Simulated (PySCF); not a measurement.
# 2-methylaziridine: NMR shifts, electronic excitations and K edges in gas and solvents

Aim: compute the NMR shifts, electronic excitations and K edges of 2-methylaziridine (`C[C@@H]1CN1`), and see what a dielectric continuum does where one was used.

The runs use PySCF 2.14.0, with density-fitted response routines of our own; the level of theory stands in each step. All values are computed, except where a source is named. Atoms are numbered from 0 throughout.

## (1) The starting structure

11 atoms, charge 0, multiplicity 1; geometry from: GFN2-xTB. The atoms were then displaced at random by about 0.01 Å, so the start is not that level's minimum.

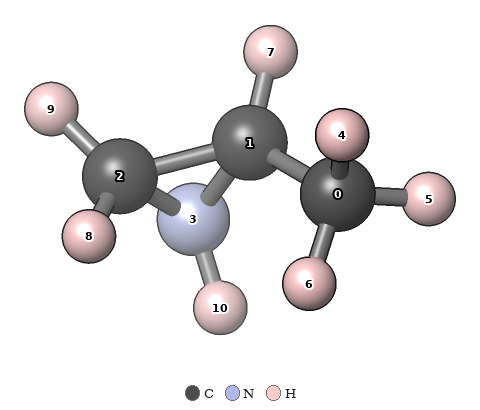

As it starts; carbon dark grey, nitrogen light blue, hydrogen pink, atoms numbered.

## (2) Geometry optimisation at PBE0-D3(BJ)/def2-SVP

What the job is given:

```
{"job": {"xc": "PBE0", "basis": "def2-SVP", "d3": "d3bj", "grid": 1, "shake": 0.01, "kind": "geom"}, "charge": 0, "multiplicity": 1}
C     -1.288470    -0.188890     0.042070
C      0.089130    -0.018280     0.567310
C      1.123720     0.632070    -0.255830
N      1.218310    -0.785770     0.018700
H     -1.902400     0.709920     0.275000
H     -1.793490    -1.031030     0.475450
H     -1.289970    -0.282350    -1.044560
H      0.170360     0.110230     1.641610
H      0.885610     0.987960    -1.222180
H      1.917970     1.206310     0.249180
H      0.907340    -1.365990    -0.762410
```

Run with:

```bash
OMP_NUM_THREADS=1 python probes_run.py task.json out
```

This one command runs all jobs of the session in turn.

What it wrote:

```text
step   0  E = -172.91021535  max force = 0.029338
step   1  E = -172.91324037  max force = 0.009602
step   2  E = -172.91336480  max force = 0.001719
step   3  E = -172.91337376  max force = 0.000374
optimisation converged
```

It took 6.6 s on 1 thread of Intel Xeon 6975P-C, shared host; peak memory 0.39 GiB.

Along the way:

```csv
step,energy from step 0 (eV),largest force component (eV/Å)
0,0.0000,1.5086
1,-0.0823,0.4938
2,-0.0857,0.0884
3,-0.0859,0.0192
```

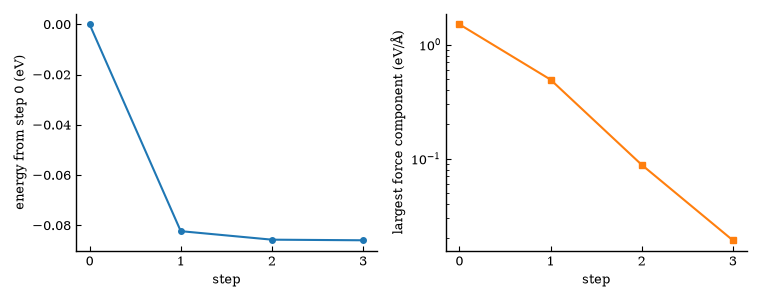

Energy and force, step by step.

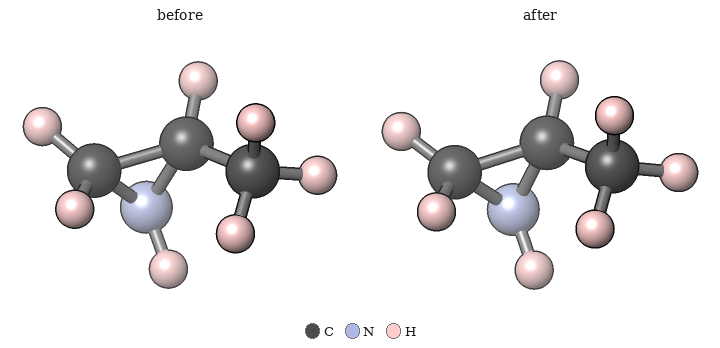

Before and after, at one scale.

Distances of close pairs at the start and the end, largest changes first:

```csv
bond,before (Å),after (Å),change (Å)
C2–H8,1.057,1.097,+0.040
C0–H5,1.073,1.102,+0.028
C0–C1,1.484,1.503,+0.019
C1–N3,1.471,1.455,-0.017
C1–H7,1.085,1.098,+0.013
C0–H4,1.113,1.102,-0.012
C0–H6,1.091,1.102,+0.012
C2–N3,1.447,1.456,+0.009
```

The end geometry stands in the next job.

```csv
at the end point,value
point group (found at 0.08 Å tolerance),C1
"rotational constants (GHz, main isotopes)","17.020, 6.564, 5.846"
dipole moment (D),1.79
```

## (3) Shielding tensors: PBE0/pcSseg-1 in chloroform

What the job is given:

```
{"job": {"kind": "nmr", "xc": "PBE0", "basis": "pcSseg-1", "solvent": "chloroform", "pop": true}, "charge": 0, "multiplicity": 1}
C     -1.342037    -0.190143     0.066661
C      0.069583    -0.105644     0.575775
C      1.140131     0.489479    -0.253179
N      1.114530    -0.942797     0.007175
H     -1.921835     0.703610     0.346772
H     -1.862220    -1.068456     0.480783
H     -1.361023    -0.272499    -1.032247
H      0.152432     0.005133     1.664893
H      0.860735     0.855424    -1.248337
H      1.964974     1.042738     0.209884
H      0.756510    -1.443060    -0.806392
```

Level: GIAO PBE0/pcSseg-1 NMR shielding, non-relativistic, IEF-PCM chloroform.

What it wrote:

```text
coarse grid: 8664 points
cycle   1  E = -172.9690021831  dE =  4.123e-01  |g| = 3.090e-01  |ddm| = 2.749e+00
cycle   2  E = -172.9699561226  dE = -9.539e-04  |g| = 3.192e-01  |ddm| = 5.324e-01
cycle   3  E = -172.9935455216  dE = -2.359e-02  |g| = 4.291e-02  |ddm| = 2.597e-01
cycle   4  E = -172.9938275679  dE = -2.820e-04  |g| = 1.876e-02  |ddm| = 3.488e-02
cycle   5  E = -172.9939004924  dE = -7.292e-05  |g| = 4.149e-03  |ddm| = 1.483e-02
cycle   6  E = -172.9939041887  dE = -3.696e-06  |g| = 7.393e-04  |ddm| = 3.850e-03
final grid: 82224 points
cycle   7  E = -173.0157043335  dE = -2.585e-05  |g| = 7.293e-03  |ddm| = 2.553e-02
cycle   8  E = -173.0157008789  dE =  3.455e-06  |g| = 8.303e-03  |ddm| = 1.254e-02
cycle   9  E = -173.0157177554  dE = -1.688e-05  |g| = 3.795e-04  |ddm| = 6.559e-03
cycle  10  E = -173.0157177805  dE = -2.509e-08  |g| = 1.786e-04  |ddm| = 3.640e-04
cycle  11  E = -173.0157177873  dE = -6.817e-09  |g| = 3.165e-05  |ddm| = 1.307e-04
cycle  12  E = -173.0157177875  dE = -1.569e-10  |g| = 1.450e-05  |ddm| = 2.863e-05
converged SCF energy = -173.0157177875

GIAO shielding tensors (ppm)
atom      isotropic    diamagn.    paramagn.     s11        s22        s33       span
  0 C      162.697     247.123     -84.426    139.072    160.332    188.687     49.615
  1 C      159.397     249.601     -90.205    118.587    155.885    203.718     85.131
  2 C      158.667     251.807     -93.140    127.488    148.686    199.825     72.337
  3 N      237.621     320.502     -82.881    156.854    254.959    301.051    144.197
  4 H       29.500      28.913       0.587     25.259     26.773     36.468     11.210
  5 H       29.498      28.822       0.677     25.347     27.047     36.101     10.753
  6 H       31.189      30.219       0.970     26.915     29.184     37.468     10.553
  7 H       29.660      30.210      -0.550     22.481     27.199     39.301     16.820
  8 H       30.036      30.925      -0.889     24.587     28.195     37.327     12.739
  9 H       29.799      29.529       0.269     23.929     26.079     39.389     15.460
 10 H       32.245      32.792      -0.547     25.877     26.607     44.251     18.375
```

Run time: 4.9 s. Hardware: 1 thread of Intel Xeon 6975P-C, shared host; peak memory 0.54 GiB.

The references, computed at this level on geometries of the same kind, shield at (ppm): 1H TMS 31.25, 13C TMS 185.2, 15N NH3 267.8. Their shielding less the atom's gives the shift. The references are single molecules in the same continuum, so shifts against H2O, NH3, PH3, H3PO4 or CFCl3 are not on the usual liquid scales and can be off by tens of ppm. Atoms listed in one row are averaged.

```csv
atoms,environment,σ (ppm),δ (ppm)
C2,aziridine ring carbon,158.7,26.5
C1,aziridine ring carbon,159.4,25.8
C0,methyl carbon,162.7,22.5
H7,hydrogen on an aziridine ring carbon,29.66,1.59
H9,hydrogen on an aziridine ring carbon,29.80,1.45
H8,hydrogen on an aziridine ring carbon,30.04,1.21
"H4, H5, H6",hydrogen on a methyl carbon,30.06,1.18
H10,hydrogen on an amine nitrogen,32.25,-1.00
N3,amine nitrogen,237.6,30.2
```

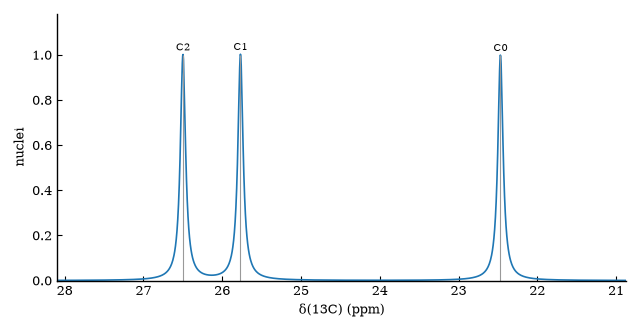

13C lines at the computed shifts, without couplings. Lines are broadened to a width of 0.08 ppm (Lorentzian).

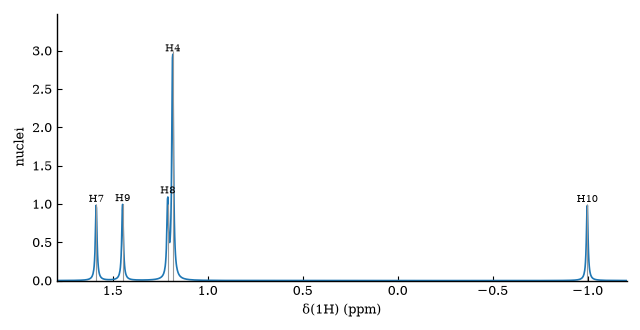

1H lines at the computed shifts, without couplings. Lines are broadened to a width of 0.01 ppm (Lorentzian).

The run also stored atomic charges by several schemes (e):

```csv
atoms,Mulliken,IAO,Hirshfeld,ESP fit
C0,-0.23,-0.43,-0.11,-0.57
C1,-0.22,-0.03,0.00,0.17
C2,-0.10,-0.20,-0.06,-0.18
N3,-0.42,-0.46,-0.23,-0.70
```

Mulliken charges:

```csv
atom,value (e)
C0,-0.23
C1,-0.22
C2,-0.10
N3,-0.42
H4,0.13
H5,0.13
H6,0.11
H7,0.14
H8,0.13
H9,0.14
H10,0.19
```

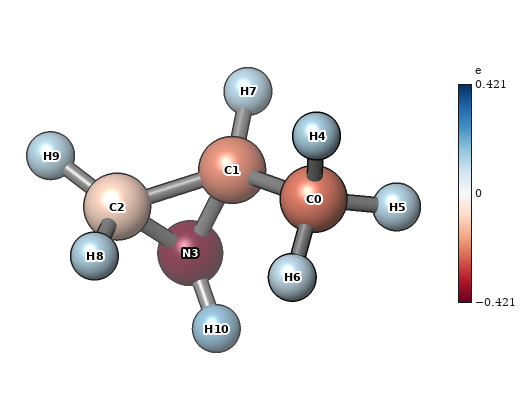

Mulliken charges, as colours on the atoms.

Mayer bond orders: C0–C1 1.05, C1–C2 0.98, C2–N3 0.96, N3–C1 0.93.

Ring of atoms C1, C2, N3: NICS(0) -46.2, NICS(1) -7.4, NICS(1)zz -22.8 ppm (means of both faces).

In rings of three or four atoms NICS is ruled by the nearby σ bonds, so it says little on aromaticity.

## (4) Shielding tensors: PBE0/pcSseg-1 in dichloromethane

Same as in step 3 but for these lines:

```diff
@@ -1,2 +1,2 @@
-{"job": {"kind": "nmr", "xc": "PBE0", "basis": "pcSseg-1", "solvent": "chloroform", "pop": true}, "charge": 0, "multiplicity": 1}
+{"job": {"kind": "nmr", "xc": "PBE0", "basis": "pcSseg-1", "solvent": "dichloromethane", "pop": false}, "charge": 0, "multiplicity": 1}
 C     -1.342037    -0.190143     0.066661
```

Method: GIAO PBE0/pcSseg-1 NMR shielding, non-relativistic, IEF-PCM dichloromethane.

What it wrote:

```text
coarse grid: 8664 points
cycle   1  E = -172.9704463722  dE =  4.109e-01  |g| = 3.069e-01  |ddm| = 2.749e+00
cycle   2  E = -172.9716018161  dE = -1.155e-03  |g| = 3.155e-01  |ddm| = 5.217e-01
cycle   3  E = -172.9946507142  dE = -2.305e-02  |g| = 4.181e-02  |ddm| = 2.537e-01
cycle   4  E = -172.9949173519  dE = -2.666e-04  |g| = 1.837e-02  |ddm| = 3.375e-02
cycle   5  E = -172.9949870151  dE = -6.966e-05  |g| = 4.115e-03  |ddm| = 1.446e-02
cycle   6  E = -172.9949906652  dE = -3.650e-06  |g| = 7.027e-04  |ddm| = 3.782e-03
final grid: 82224 points
cycle   7  E = -173.0167801723  dE = -2.593e-05  |g| = 7.256e-03  |ddm| = 2.550e-02
cycle   8  E = -173.0167769070  dE =  3.265e-06  |g| = 8.225e-03  |ddm| = 1.240e-02
cycle   9  E = -173.0167934578  dE = -1.655e-05  |g| = 3.700e-04  |ddm| = 6.453e-03
cycle  10  E = -173.0167934813  dE = -2.354e-08  |g| = 1.776e-04  |ddm| = 3.541e-04
cycle  11  E = -173.0167934881  dE = -6.730e-09  |g| = 3.116e-05  |ddm| = 1.288e-04
cycle  12  E = -173.0167934882  dE = -1.538e-10  |g| = 1.419e-05  |ddm| = 2.798e-05
converged SCF energy = -173.0167934882

GIAO shielding tensors (ppm)
atom      isotropic    diamagn.    paramagn.     s11        s22        s33       span
  0 C      162.941     247.104     -84.163    139.519    160.490    188.814     49.295
  1 C      159.383     249.596     -90.214    118.492    155.883    203.774     85.282
  2 C      158.788     251.817     -93.029    127.480    148.984    199.899     72.418
  3 N      238.589     320.905     -82.316    158.074    255.920    301.773    143.699
  4 H       29.500      28.898       0.602     25.250     26.771     36.479     11.229
  5 H       29.502      28.809       0.693     25.334     27.052     36.121     10.787
  6 H       31.141      30.169       0.972     26.838     29.139     37.448     10.610
  7 H       29.651      30.222      -0.571     22.471     27.191     39.291     16.821
  8 H       29.989      30.879      -0.890     24.539     28.117     37.310     12.770
  9 H       29.799      29.548       0.250     23.931     26.071     39.393     15.462
 10 H       32.161      32.801      -0.640     25.723     26.494     44.266     18.543
```

It took 3.9 s on 1 thread of Intel Xeon 6975P-C, shared host; peak memory 0.54 GiB.

Key values: δ C2 26.5, C1 25.9, C0 22.4, N3 29.6, H7 1.59, H9 1.44 ppm.

## (5) TDDFT and polarisability: CAM-B3LYP/def2-SVPD

Same as in step 4 but for these lines:

```diff
@@ -1,2 +1,2 @@
-{"job": {"kind": "nmr", "xc": "PBE0", "basis": "pcSseg-1", "solvent": "dichloromethane", "pop": false}, "charge": 0, "multiplicity": 1}
+{"job": {"kind": "uv", "xc": "CAM-B3LYP", "basis": "def2-SVPD", "dynamic": true, "nstates": 6, "ntriplets": 0}, "charge": 0, "multiplicity": 1}
 C     -1.342037    -0.190143     0.066661
```

With the program's defaults for keys left out, this is: TDDFT CAM-B3LYP/def2-SVPD, vertical, gas phase, core orbitals frozen in the response.

What it wrote:

```text
coarse grid: 8664 points
cycle   1  E = -172.9739250170  dE =  4.954e-01  |g| = 2.897e-01  |ddm| = 4.685e+00
cycle   2  E = -172.9826507027  dE = -8.726e-03  |g| = 2.563e-01  |ddm| = 1.639e+00
cycle   3  E = -172.9962988680  dE = -1.365e-02  |g| = 5.263e-02  |ddm| = 6.615e-01
cycle   4  E = -172.9968359425  dE = -5.371e-04  |g| = 1.549e-02  |ddm| = 1.296e-01
cycle   5  E = -172.9968920071  dE = -5.606e-05  |g| = 4.143e-03  |ddm| = 2.887e-02
cycle   6  E = -172.9968965257  dE = -4.519e-06  |g| = 6.523e-04  |ddm| = 1.342e-02
final grid: 82224 points
cycle   7  E = -173.0274818659  dE = -2.501e-05  |g| = 3.151e-03  |ddm| = 6.713e-02
cycle   8  E = -173.0274823834  dE = -5.175e-07  |g| = 2.922e-03  |ddm| = 1.406e-02
cycle   9  E = -173.0274844630  dE = -2.080e-06  |g| = 2.303e-04  |ddm| = 5.355e-03
cycle  10  E = -173.0274844698  dE = -6.795e-09  |g| = 1.696e-04  |ddm| = 8.552e-04
cycle  11  E = -173.0274844761  dE = -6.312e-09  |g| = 1.998e-05  |ddm| = 2.976e-04
cycle  12  E = -173.0274844762  dE = -9.220e-11  |g| = 7.425e-06  |ddm| = 7.065e-05
converged SCF energy = -173.0274844762

Static polarisability (au): isotropic 44.036, principal 40.906 42.173 49.029

Singlet excitations
state   eV       nm        f      main configurations
  1   6.8350    181.4   0.00762   H->L 0.77, H->L+3 0.14
  2   7.4490    166.4   0.01942   H->L+2 0.85, H->L 0.08
  3   7.7027    161.0   0.01718   H->L+1 0.82, H->L+3 0.14
  4   7.9702    155.6   0.01224   H->L+3 0.58, H->L+4 0.12, H->L 0.11
  5   8.6372    143.5   0.05156   H->L+4 0.74
  6   8.9603    138.4   0.04330   H-1->L 0.72, H->L+7 0.10
```

Wall time 7.6 s (1 thread of Intel Xeon 6975P-C, shared host); peak memory 0.6 GiB.

The orbitals next to the gap, with their largest atomic shares:

```csv
orbital,eV,atoms
HOMO−3,-11.72,"C1 25 %, C0 20 %, C2 19 %"
HOMO−2,-10.96,"N3 36 %, C2 19 %, C1 15 %"
HOMO−1,-10.61,"C1 24 %, N3 24 %, C2 21 %"
HOMO,-8.46,"N3 54 %, C2 15 %, C1 13 %"
LUMO,1.45,"C0 28 %, C2 13 %, H6 12 %"
LUMO+1,2.14,"C2 24 %, H8 18 %, H9 15 %"
LUMO+2,2.21,"H7 26 %, H10 14 %, C1 14 %"
```

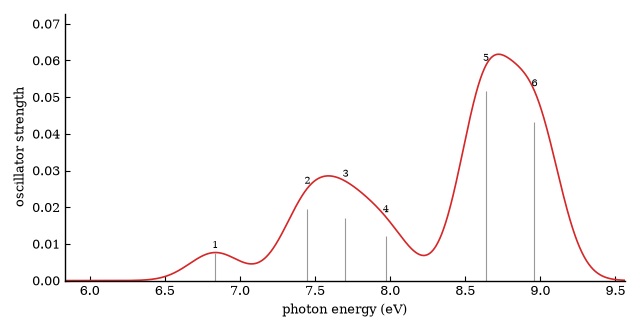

Absorption spectrum from the 6 singlet states computed; above the last one it falls off for lack of states. Lines are broadened to a width of 0.40 eV (Gaussian).

Further results of this job:

```csv
property,computed
dipole moment (D),1.85
polarisability (Å³),6.53
HOMO–LUMO gap (eV),9.91
−ε(HOMO) (eV),8.46
C6 with itself (au),872
```

[end of part 1 of 2]
